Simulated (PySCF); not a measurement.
C₇H₁₂O₂Si (SMILES CC#C[SiH2]C(=O)OC(C)C)

Input

```
{"job": {"kind": "nmr", "xc": "PBE0", "basis": "pcSseg-1"}, "charge": 0, "multiplicity": 1}
C      3.791379    -1.556761    -1.180257
C      3.063538    -0.742663    -0.234701
C      2.458916    -0.066948     0.561292
Si     1.503333     0.965200     1.750044
C     -0.102159     1.441840     0.812992
O     -0.382968     2.528415     0.366425
O     -0.881821     0.366140     0.703698
C     -2.119912     0.484099    -0.021374
C     -3.057115    -0.591526     0.506390
C     -1.848606     0.332449    -1.513991
H      3.882108    -1.033789    -2.132123
H      4.789071    -1.770124    -0.797183
H      3.265347    -2.497585    -1.341722
H      2.232896     2.186297     2.090741
H      1.120914     0.165819     2.916646
H     -2.526959     1.484758     0.177091
H     -3.200523    -0.476516     1.577740
H     -4.021269    -0.514419     0.011769
H     -2.634735    -1.575101     0.315984
H     -2.779852     0.398071    -2.069800
H     -1.381223    -0.630373    -1.708326
H     -1.180769     1.122101    -1.850059
```

Command:

```sh
OMP_NUM_THREADS=1 python probes_run.py task.json out
```

Geometry: GFN2-xTB.

All numbers below come from PySCF 2.14.0, PBE0/pcSseg-1, SCF density, gas phase, non-relativistic.

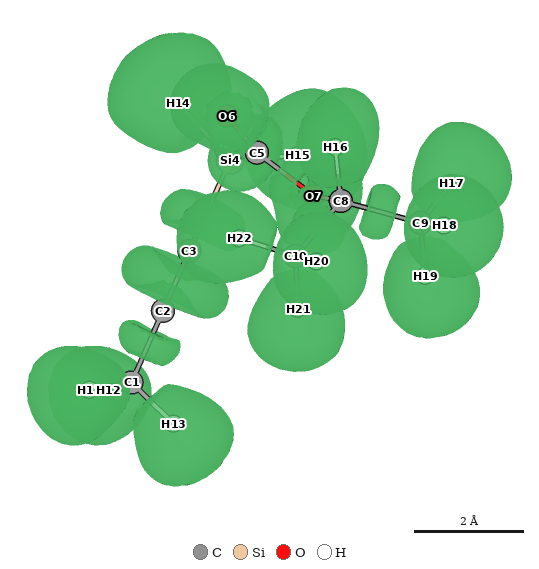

Figure 1. Isosurface of the electron localisation function at 0.75 (green), seen at an oblique angle. Only the valence region is drawn (cores and ρ < 0.01 e/Å³ removed).

**What do the ELF domains correspond to?**

The surface consists of four regions between bonded C–C atoms (shared pairs), two regions between bonded C–Si atoms (shared pairs), twelve regions around hydrogen nuclei and two regions on O in which the atom's valence shell and bonds are merged. Along the contacts the grid gives the following. C–C (1.21 Å): the ELF peaks at about 0.85 between the atoms; a multiple bond. C–O (1.21 Å): the ELF peaks at about 0.85 between the atoms; a multiple bond.

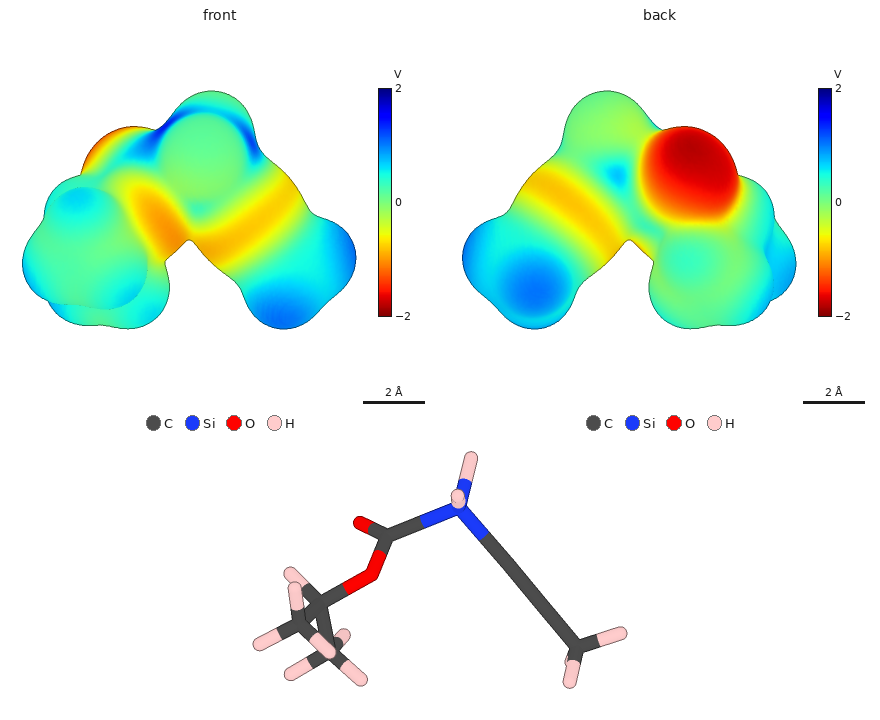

Figure 2. The electrostatic potential painted on the density surface at 0.002 e/bohr³, seen from the front and from behind; red is negative and blue positive. The bare structure is drawn below in the same view.

**Describe the electrostatic potential map.**

The most negative region (about −1.8 V, or −42 kcal/mol for a unit charge) lies over O6, the most positive (about +1.2 V, or +28 kcal/mol for a unit charge) over Si4. O6 is a likely acceptor of a hydrogen bond.

**How polar is the molecule by this calculation?**

Its dipole moment is 2.83 D.

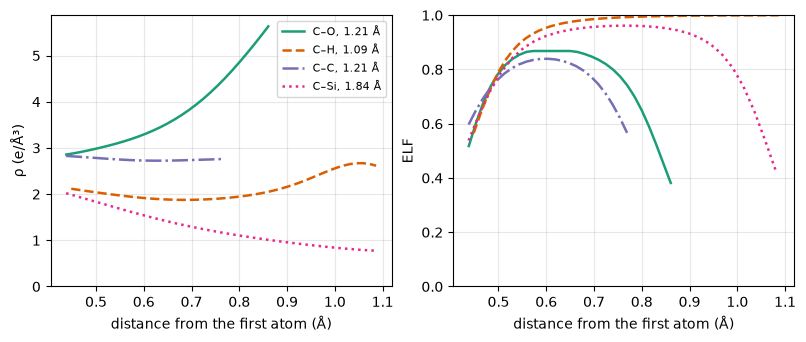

Figure 3. Electron density and ELF along straight lines between neighbouring atoms. The curves leave out the atomic cores.

**What can be read from the curves?**

C–O (1.21 Å): ρ at the midpoint is about 3.3 e/Å³; the ELF peaks at about 0.85 between the atoms: a multiple bond.
C–H (1.09 Å): ρ at the midpoint is about 2 e/Å³; the ELF climbs to about 1 towards the hydrogen, as it does in any bond to H; an ordinary covalent bond to hydrogen.
C–C (1.21 Å): the density is about 2.7 e/Å³ at the midpoint; the ELF peaks at about 0.85 between the atoms; a multiple bond.
C–Si (1.84 Å): the density is about 0.93 e/Å³ at the midpoint; the ELF peaks at about 0.95 between the atoms, as expected for a covalent bond.

Timing: the PBE0/pcSseg-1 NMR shielding run behind this (22 atoms in its input) needed 76 s of wall time on one thread of Arm Neoverse V1, with a peak memory of 1.1 GiB. The host was shared, so the time is rough.
